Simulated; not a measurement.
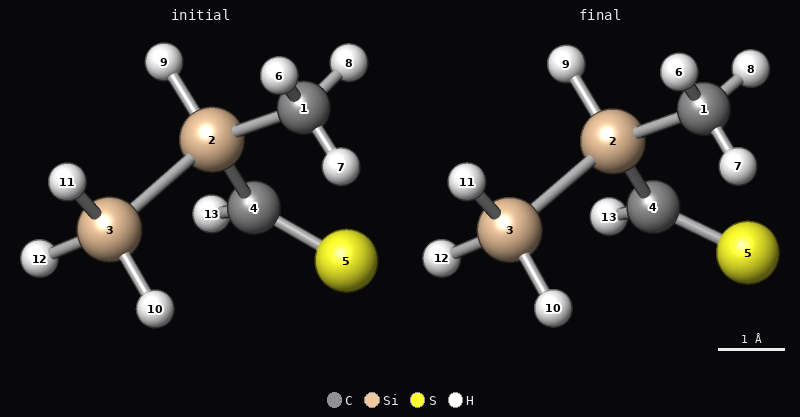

The structure of C2H8SSi2 before (left) and after (right) a relaxation, at one scale.

Style: ball-and-stick. Shown from a free direction.

The start comes from PBE-D4/def2-SVP.

These are results of RKS PBE0-D4/def2-TZVP, not measurements. Settings: force threshold 0.005 eV/Å; at most 150 steps.

What changed between the two?

The largest move after the best rigid fit is that of S5, 0.15 Å. By element the largest moves are S 0.15 Å, H 0.10 Å, Si 0.03 Å, C 0.02 Å. Near-neighbour distances that change, for instance: C4–S5 1.638 → 1.614 Å, C1–Si2 1.885 → 1.865 Å, C4–H13 1.115 → 1.095 Å, Si2–C4 1.899 → 1.881 Å. Over 9 accepted moves (11 points after the start) the energy falls by 1.27 kcal/mol. Largest force component: 0.76 eV/Å at the start, 0.0049 eV/Å at the end. The line search rejected the trial steps at points 2, 6 of the run, counted from 0.

Cost: the PBE0-D4/def2-TZVP relaxation behind this (13 atoms in its input) took 46 s on 4 threads of Arm Neoverse V2. Launch command: `dft run in.yaml --threads 4 --pin off --events-out ev --progress --plain --max-ram 10444MiB`. The host was shared, so the time is rough. The program was a development build.
